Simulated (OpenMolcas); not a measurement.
**A workflow on CH5InO2 (SMILES [CH3][In]([OH])[OH])**

We compute a single-point energy (HF/ANO-RCC-VDZP), then the excited states (CASSCF(8,8)/ANO-RCC-VDZP), then the excited states, then a calculation of the kind “spin-orbit” (CASSCF(8,8)/ANO-RCC-VDZP), then the excited states (PC-NEVPT2(8,8)/ANO-RCC-VDZP), then the vertical excitations (MC-PDFT[tOPBE](8,8)/ANO-RCC-VDZP) of CH5InO2. 

Program for the calculation: OpenMolcas 26.06.

2 further runs of the same task are left out: 1 that didn't finish, 1 set aside as unsound or not needed.

## (1) The system as given

CH5InO2 has 9 atoms, charge 0, and is taken as a singlet. As SMILES, `[CH3][In]([OH])[OH]`. Geometry: relaxed at PBE0-D4/def2-TZVP. This is one conformer, not always the lowest.

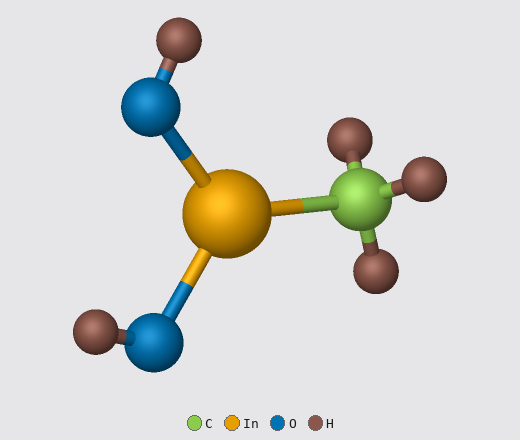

The structure, seen from a chosen angle (carbon green, indium amber, oxygen blue, hydrogen brown).

## (2) A single-point energy at HF/ANO-RCC-VDZP (DKH2, RICD fitting) (run 1)

The input, step1.input:

```
* CH5InO2 Hartree-Fock
&GATEWAY
BasisSet
C.ANO-RCC-VDZP....
C1 -0.086600 0.920200 -1.366200 angstrom
End of Basis
BasisSet
In.ANO-RCC-VDZP....
In2 0.122900 -0.336100 0.337800 angstrom
End of Basis
BasisSet
O.ANO-RCC-VDZP....
O3 1.440800 -1.806000 0.500900 angstrom
O4 -0.898600 -0.312900 2.048600 angstrom
End of Basis
BasisSet
H.ANO-RCC-VDZP....
H5 -1.126400 0.929200 -1.692800 angstrom
H6 0.212100 1.936300 -1.107700 angstrom
H7 0.547500 0.548900 -2.169800 angstrom
H8 1.365500 -2.243400 1.353100 angstrom
H9 -1.577100 0.363700 2.096100 angstrom
End of Basis
RICD
&SEWARD
Relativistic=R02E00
&SCF
PrOrbitals=1 2
```

Command:

```
export MOLCAS_MEM=1860
pymolcas step1.input > step1.log
```

Output (excerpt; [...] marks lines left out):

```text
--- Start Module: gateway ---
[...]
--- Stop Module: gateway /rc=_RC_ALL_IS_WELL_ ---
[...]
--- Start Module: seward ---
[...]
      Basis functions          110
--- Stop Module: seward /rc=_RC_ALL_IS_WELL_ ---
[...]
--- Start Module: scf ---
[...]
       Convergence after  11 Iterations
[...]
::    Total SCF energy                              -6067.7905351353
[...]
      Total spin, S                                     0.0000000000
[...]
      Total electronic charge=   76.000000
      Total            charge=   -0.000000
[...]
      Dipole Moment (debye):
      Origin of the operator (angstrom)=    0.1292   -0.3655    0.3762
                   X= -1.6677E+00               Y=  2.8779E+00               Z= -1.8679E+00           Total=  3.8148E+00
      Quadrupole Moment (debye*angstrom):
[...]
--- Stop Module: scf /rc=_RC_ALL_IS_WELL_ ---
[...]
```

It took 18 s on 1 thread of Intel Xeon Platinum 8375C at 2.90GHz (Ice Lake), shared host; peak memory 0.37 GiB.

## (3) The excited states at CASSCF(8,8)/ANO-RCC-VDZP (DKH2, RICD fitting, 4 states averaged) (run 2)

The input, step2.inp:

```
&GATEWAY
  BasisSet
  C.ANO-RCC-VDZP....
  C1 -0.086600 0.920200 -1.366200 angstrom
  End of Basis
  BasisSet
  In.ANO-RCC-VDZP....
  In2 0.122900 -0.336100 0.337800 angstrom
  End of Basis
  BasisSet
  O.ANO-RCC-VDZP....
  O3 1.440800 -1.806000 0.500900 angstrom
  O4 -0.898600 -0.312900 2.048600 angstrom
  End of Basis
  BasisSet
  H.ANO-RCC-VDZP....
  H5 -1.126400 0.929200 -1.692800 angstrom
  H6 0.212100 1.936300 -1.107700 angstrom
  H7 0.547500 0.548900 -2.169800 angstrom
  H8 1.365500 -2.243400 1.353100 angstrom
  H9 -1.577100 0.363700 2.096100 angstrom
  End of Basis
  RICD

&SEWARD
  Relativistic = R02E00

&RASSCF
  FileOrb = $CurrDir/step1.ScfOrb
  Spin = 1
  Nactel = 8 0 0
  Inactive = 34
  Ras2 = 8
  CIRoot = 4 4 1
  OrbListing = NoCore
  OrbAppear = Compact
```

Command:

```
export MOLCAS_MEM=1860
pymolcas step2.inp > step2.log
```

Output (excerpt; [...] marks lines left out):

```text
[...]
      Basis functions          110
[...]
      Number of active orbitals                  8
[...]
      Spin quantum number                      0.0
[...]
      Active orbitals                            8
[...]
      Number of CSFs                          1764
[...]
      Number of root(s) required                 4
[...]
      Convergence after100 iterations
[...]
      Natural orbitals and occupation numbers for root  1
      sym 1:   1.982617   1.994063   1.974954   1.964304   0.036780   0.018083   0.025456   0.003743
      Natural orbitals and occupation numbers for root  2
      sym 1:   1.033862   1.983472   1.976270   1.948423   0.959355   0.058673   0.024378   0.015568
      Natural orbitals and occupation numbers for root  3
      sym 1:   1.342496   1.968586   1.976352   1.652162   0.362698   0.661565   0.023817   0.012324
      Natural orbitals and occupation numbers for root  4
      sym 1:   1.962109   1.936898   1.976544   1.034846   0.092506   0.967047   0.023696   0.006353
[...]
::    RASSCF root number  1 Total energy:  -6067.84361522
::    RASSCF root number  2 Total energy:  -6067.63041218
::    RASSCF root number  3 Total energy:  -6067.61339726
::    RASSCF root number  4 Total energy:  -6067.60966755
[...]
```

Run time: 74 s. Hardware: 1 thread of Intel Xeon Platinum 8375C at 2.90GHz (Ice Lake), shared host; peak memory 0.37 GiB.

The roots found:

```
excited state  energy (eV)
            1        5.802
            2        6.265
            3        6.366
```

## (4) The excited states at CASSCF(8,8)/ANO-RCC-VDZP (DKH2, RICD fitting, 4 states averaged) (run 3)

The input, step3.input:

```
&GATEWAY
  BasisSet
  C.ANO-RCC-VDZP....
  C1 -0.086600 0.920200 -1.366200 angstrom
  End of Basis
  BasisSet
  In.ANO-RCC-VDZP....
  In2 0.122900 -0.336100 0.337800 angstrom
  End of Basis
  BasisSet
  O.ANO-RCC-VDZP....
  O3 1.440800 -1.806000 0.500900 angstrom
  O4 -0.898600 -0.312900 2.048600 angstrom
  End of Basis
  BasisSet
  H.ANO-RCC-VDZP....
  H5 -1.126400 0.929200 -1.692800 angstrom
  H6 0.212100 1.936300 -1.107700 angstrom
  H7 0.547500 0.548900 -2.169800 angstrom
  H8 1.365500 -2.243400 1.353100 angstrom
  H9 -1.577100 0.363700 2.096100 angstrom
  End of Basis
  RICD

&SEWARD
  Relativistic=R02E00

&RASSCF
  FileOrb=$CurrDir/step2.RasOrb
  Spin=1
  Nactel=8 0 0
  Inactive=34
  Ras2=8
  CIRoot=4 4 1
  OrbListing=NoCore
  OrbAppear=Compact

&RASSI
  NrOfJobIphs=1 all
```

Command:

```
export MOLCAS_MEM=1860
pymolcas step3.input > step3.log
```

Output:

```text
--- Start Module: gateway ---

                                              &GATEWAY

                       available to each process: 1.9 GB of memory, 1 thread

++    Symmetry information:
      ---------------------

                    Character Table for C1

                             E
                    a        1  x, y, xy, Rz, z, xz, Ry, yz, Rx, I
--

++    Basis set information:
      ----------------------

      Basis set label: C.ANO-RCC...3S2P1D.

      Electronic valence basis set:
      ------------------
      Associated Effective Charge   6.000000 au
      Associated Actual Charge      6.000000 au
      Nuclear Model: Point charge

      Shell  nPrim  nBasis  Cartesian Spherical Contaminant
         s      14       3        X
         p       9       2        X
         d       4       1                 X

      Basis set label: IN.ANO-RCC...6S5P3D1F.

      Electronic valence basis set:
      ------------------
      Associated Effective Charge  49.000000 au
      Associated Actual Charge     49.000000 au
      Nuclear Model: Point charge

      Shell  nPrim  nBasis  Cartesian Spherical Contaminant
         s      22       6        X
         p      19       5        X
         d      13       3                 X
         f       5       1                 X

      Basis set label: O.ANO-RCC...3S2P1D.

      Electronic valence basis set:
      ------------------
      Associated Effective Charge   8.000000 au
      Associated Actual Charge      8.000000 au
      Nuclear Model: Point charge

      Shell  nPrim  nBasis  Cartesian Spherical Contaminant
         s      14       3        X
         p       9       2        X
         d       4       1                 X

      Basis set label: H.ANO-RCC...2S1P.

      Electronic valence basis set:
      ------------------
      Associated Effective Charge   1.000000 au
      Associated Actual Charge      1.000000 au
      Nuclear Model: Point charge

      Shell  nPrim  nBasis  Cartesian Spherical Contaminant
         s       8       2        X
         p       4       1        X
--

++    Molecular structure info:
      -------------------------

                    ************************************************
                    **** Cartesian Coordinates / bohr, angstrom ****
                    ************************************************

     Center  Label                x              y              z                     x              y              z
        1      C1              -0.163650       1.738926      -2.581744             -0.086600       0.920200      -1.366200
        2      IN2              0.232247      -0.635137       0.638349              0.122900      -0.336100       0.337800
        3      O3               2.722717      -3.412845       0.946564              1.440800      -1.806000       0.500900
[... 5 lines of this table left out ...]
        9      H9              -2.980287       0.687293       3.961055             -1.577100       0.363700       2.096100

                    ***************************************
                    *    InterNuclear Distances / bohr    *
                    ***************************************

               1 C1            2 IN2           3 O3            4 O4            5 H5            6 H6
    1 C1       0.000000
    2 IN2      4.020188        0.000000
    3 O3       6.879013        3.743408        0.000000
    4 O4       7.030375        3.765650        6.004905        0.000000
[... 4 lines of this table left out ...]
    9 H9       7.200527        4.807242        7.643465        1.812962        7.289221        7.544397

               7 H7            8 H8            9 H9
    7 H7       0.000000
    8 H8       8.634392        0.000000
    9 H9       9.012652        7.560774        0.000000

                    *******************************************
                    *    InterNuclear Distances / angstrom    *
                    *******************************************

               1 C1            2 IN2           3 O3            4 O4            5 H5            6 H6
    1 C1       0.000000
    2 IN2      2.127392        0.000000
    3 O3       3.640217        1.980926        0.000000
    4 O4       3.720314        1.992696        3.177659        0.000000
[... 4 lines of this table left out ...]
    9 H9       3.810355        2.543883        4.044747        0.959378        3.857290        3.992323

               7 H7            8 H8            9 H9
    7 H7       0.000000
    8 H8       4.569123        0.000000
    9 H9       4.769290        4.000989        0.000000

                    **************************************
                    *    Valence Bond Angles / degree    *
                    **************************************
                          Atom centers                 Phi
                      5 H5       1 C1       6 H6       108.95
                      5 H5       1 C1       7 H7       109.71
                      6 H6       1 C1       7 H7       109.47
--

            Nuclear Potential Energy            385.31780011 au

--- Stop Module: gateway /rc=_RC_ALL_IS_WELL_ ---
--- Module gateway spent 7 seconds ---

--- Start Module: seward ---

                                              &SEWARD

                       available to each process: 1.9 GB of memory, 1 thread

[... 53 lines left out ...]
      Nuclear repulsion energy =  385.31780011
[... 40 lines left out ...]
      weights                                0.250 0.250 0.250 0.250
[... 27 lines left out ...]
                                         RASSCF iterations: Energy and convergence statistics
[... 12 lines left out ...]
      Convergence after  7 iterations
[... 7 lines left out ...]
      Note: transformation to natural orbitals
[... 2 lines left out ...]
      printout of CI-coefficients larger than  0.05 for root  1
      energy=   -6067.843614
      conf/sym  11111111     Coeff  Weight
[... 7 lines left out ...]
      printout of CI-coefficients larger than  0.05 for root  2
      energy=   -6067.630420
      conf/sym  11111111     Coeff  Weight
[... 8 lines left out ...]
      printout of CI-coefficients larger than  0.05 for root  3
      energy=   -6067.613397
      conf/sym  11111111     Coeff  Weight
[... 6 lines left out ...]
      printout of CI-coefficients larger than  0.05 for root  4
      energy=   -6067.609662
      conf/sym  11111111     Coeff  Weight
[... 7 lines left out ...]
      Natural orbitals and occupation numbers for root  1
[... 2 lines left out ...]
      Natural orbitals and occupation numbers for root  2
[... 2 lines left out ...]
      Natural orbitals and occupation numbers for root  3
[... 2 lines left out ...]
      Natural orbitals and occupation numbers for root  4
[... 3 lines left out ...]
      *                                                    Final results                                                     *
[... 2 lines left out ...]
++    Final optimization conditions:
[... 3 lines left out ...]
      RASSCF energy for state  4                  -6067.60966224
[... 9 lines left out ...]
      Final state energy(ies):
[... 2 lines left out ...]
::    RASSCF root number  1 Total energy:  -6067.84361354
::    RASSCF root number  2 Total energy:  -6067.63041984
::    RASSCF root number  3 Total energy:  -6067.61339658
::    RASSCF root number  4 Total energy:  -6067.60966224
[... 86 lines left out ...]
      Von Neumann Entropy (Root   1) =  0.32467
[... 30 lines left out ...]
      Dipole Moment (debye):
[... 71 lines left out ...]
      Von Neumann Entropy (Root   2) =  1.34727
[... 30 lines left out ...]
      Dipole Moment (debye):
[... 69 lines left out ...]
      Von Neumann Entropy (Root   3) =  1.74930
[... 30 lines left out ...]
      Dipole Moment (debye):
[... 68 lines left out ...]
      Von Neumann Entropy (Root   4) =  1.39447
[... 30 lines left out ...]
      Dipole Moment (debye):
[... 69 lines left out ...]
      Natural orbitals for root   1 are written to the RASORB.1 file
      Natural orbitals for root   2 are written to the RASORB.2 file
      Natural orbitals for root   3 are written to the RASORB.3 file
      Natural orbitals for root   4 are written to the RASORB.4 file
      Spin density orbitals for root   1 are written to the SPDORB.1 file
      Spin density orbitals for root   2 are written to the SPDORB.2 file
      Spin density orbitals for root   3 are written to the SPDORB.3 file
      Spin density orbitals for root   4 are written to the SPDORB.4 file
[... 11 lines left out ...]
      ********************************************************************************
      *                             General data section                             *
      ********************************************************************************

   Specific data for JOBIPH file JOBIPH
   -------------------------------------

   Header from SEWARD:

   CASSCF title (first line only):
       (No title given)

  STATE IRREP:                1
  SPIN MULTIPLICITY:          1
  ACTIVE ELECTRONS:           8
  MAX RAS1 HOLES:             0
  MAX RAS3 ELECTRONS:         0
  NR OF CONFIG:            1764

   The following data are common to all the states:
   ------------------------------------------------
   (note: frozen counts as inactive, deleted as secondary)

      Nr of irreps: 1

                 Total     No./Irrep
      Irrep                  1
                             a

      INACTIVE      34      34
      ACTIVE         8       8
      SECONDARY     68      68
      BASIS        110     110

      RAS1           0       0
      RAS2           8       8
      RAS3           0       0

        MATRIX ELEMENTS WILL BE COMPUTED FOR THE FOLLOWING ONE-ELECTRON OPERATORS, UNLESS ZERO BY SYMMETRY.
   (Herm=Hermitian, Anti=Antihermitian, Sing=Singlet operator, Trip=Triplet operator)
     MLTPL  0   1 (HERMSING)     MLTPL  1   1 (HERMSING)     MLTPL  1   2 (HERMSING)
     MLTPL  1   3 (HERMSING)     MLTPL  2   1 (HERMSING)     MLTPL  2   2 (HERMSING)
     MLTPL  2   3 (HERMSING)     MLTPL  2   4 (HERMSING)     MLTPL  2   5 (HERMSING)
     MLTPL  2   6 (HERMSING)     VELOCITY   1 (ANTISING)     VELOCITY   2 (ANTISING)
     VELOCITY   3 (ANTISING)     ANGMOM     1 (ANTISING)     ANGMOM     2 (ANTISING)
     ANGMOM     3 (ANTISING)     MLTPV  2   1 (ANTISING)     MLTPV  2   2 (ANTISING)
     MLTPV  2   3 (ANTISING)     MLTPV  2   4 (ANTISING)     MLTPV  2   5 (ANTISING)
     MLTPV  2   6 (ANTISING)

       EIGENSTATES OF A SPIN-FREE HAMILTONIAN WILL BE COMPUTED BASED ON:

  A Hamiltonian matrix computed by RASSI.

  Nr of states:                    4

   State:        1   2   3   4
  JobIph:        1   1   1   1
 Root nr:        1   2   3   4

  HAMILTONIAN MATRIX FOR THE ORIGINAL STATES:

  Diagonal, with energies
  -6067.84361353  -6067.63041984  -6067.61339657  -6067.60966224

      OVERLAP MATRIX FOR THE ORIGINAL STATES:

  Diagonal, with elements
      1.00000000      1.00000000      1.00000000      1.00000000

::    RASSI State    1     Total energy:   -6067.84361353328495
::    RASSI State    2     Total energy:   -6067.63041983597941
::    RASSI State    3     Total energy:   -6067.61339657169719
::    RASSI State    4     Total energy:   -6067.60966223713240

      ****************************************************************************************************
      *                                         Spin-free section                                        *
      *                 Note: index according to input order, order according to energy.                 *
      ****************************************************************************************************

  SPIN-FREE ENERGIES:
  (Shifted by EMIN (a.u.) =      -6067.8436135333)

 SF State       Relative EMIN(au)   Rel lowest level(eV)    D:o, cm**(-1)

     1             0.0000000000        0.0000000000              0.0000
     2             0.2131936973        5.8012960426          46790.6081
     3             0.2302169616        6.2645226621          50526.7828
     4             0.2339512962        6.3661390824          51346.3745

++ Dipole transition strengths (spin-free states):
   -----------------------------------------------
     for osc. strength at least  1.00000000E-05

      From   To        Osc. strength     Einstein coefficients Ax, Ay, Az (sec-1)    Total A (sec-1)
     -----------------------------------------------------------------------------------------------
         1    2       5.23669873E-02  3.38111707E+07  3.11392850E+07  1.15241409E+07  7.64745966E+07
         1    3       3.74402488E-02  1.56967961E+07  3.75026323E+07  1.05570388E+07  6.37564672E+07
         1    4       8.71991076E-03  6.58484108E+06  6.38320769E+06  2.36660005E+06  1.53346488E+07
         2    3       7.13823648E-03  2.92478869E+04  2.70919785E+04  1.01242911E+04  6.64641565E+04
         2    4       1.54033777E-03  1.86022326E+03  1.07352468E+04  8.72913902E+03  2.13246090E+04
         3    4       1.37148707E-03  2.71110927E+02  2.50201578E+02  9.31976305E+01  6.14510135E+02
     -----------------------------------------------------------------------------------------------
--

++ Velocity transition strengths (spin-free states):
   -------------------------------------------------
     for osc. strength at least  1.00000000E-05

      From   To        Osc. strength     Einstein coefficients Ax, Ay, Az (sec-1)    Total A (sec-1)
     -----------------------------------------------------------------------------------------------
         1    2       2.75953434E-02  1.78461327E+07  1.63915732E+07  6.06139981E+06  4.02991057E+07
         1    3       3.72034875E-02  3.10645215E+05  2.04353733E+07  4.26072712E+07  6.33532898E+07
         1    4       9.78237979E-03  7.40072446E+06  7.13814965E+06  2.66421005E+06  1.72030842E+07
         2    3       1.25254943E-01  5.21710283E+05  4.71527199E+05  1.73011937E+05  1.16624942E+06
         2    4       5.09094470E-05  3.64680660E+02  3.23923156E+01  3.07723125E+02  7.04796100E+02
         3    4       7.91351755E-02  1.59731343E+04  1.42602082E+04  5.22405863E+03  3.54574012E+04
     -----------------------------------------------------------------------------------------------
--

++ Length and velocity gauge comparison (spin-free states):
   --------------------------------------------------------

 --------------------------------------------------
 A comparison between the dipole oscillator strengths in
 length and velocity gauge will be performed

     All dipole oscillator differences above the tolerance of   1.00000000E-01  will be printed

 Due to basis set deficiency these oscillator may be problematic

 The tolerance is defined as ABS(1-O_l/O_v)
 O_l : dipole oscillator strength in length gauge
 O_p : dipole oscillator strength in velocity gauge
 --------------------------------------------------

  Problematic transitions have been found

      From   To       Difference (%) Osc. st. (len.) Osc. st. (vel.)
     ---------------------------------------------------------------
         1    2            89.767478  5.23669873E-02  2.75953434E-02
         1    4            10.861049  8.71991076E-03  9.78237979E-03
         2    3            94.301034  7.13823648E-03  1.25254943E-01
         2    4          2925.642316  1.54033777E-03  5.09094470E-05
         3    4            98.266906  1.37148707E-03  7.91351755E-02
     ---------------------------------------------------------------

 Number of problematic transitions =                     5

--

 Electric-dipole - electric-octupole not included
 Electric-dipole - magnetic-quadrupole not included

      ****************************************************************************************************
      *                                    Special properties section                                    *
      ****************************************************************************************************

--- Stop Module: rassi /rc=_RC_ALL_IS_WELL_ ---

.##################.
.# Happy landing! #.
.##################.

    Timing: Wall=22.04 User=20.80 System=1.22
```

Run time: 23 s. Hardware: 1 thread of Intel Xeon Platinum 8375C at 2.90GHz (Ice Lake), shared host; peak memory 0.37 GiB.

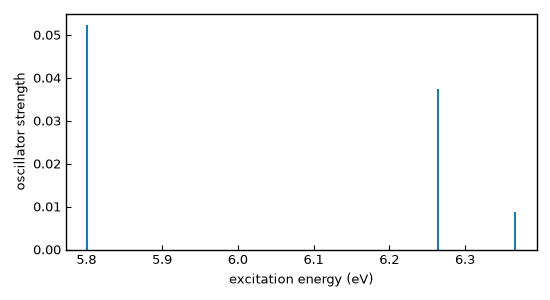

Vertical excitations as sticks.

The roots found:

```
excited state  energy (eV)  strength
            1        5.801    0.0524
            2        6.265    0.0374
            3        6.366    0.0087
```

(Continued in part 2 of 3.)
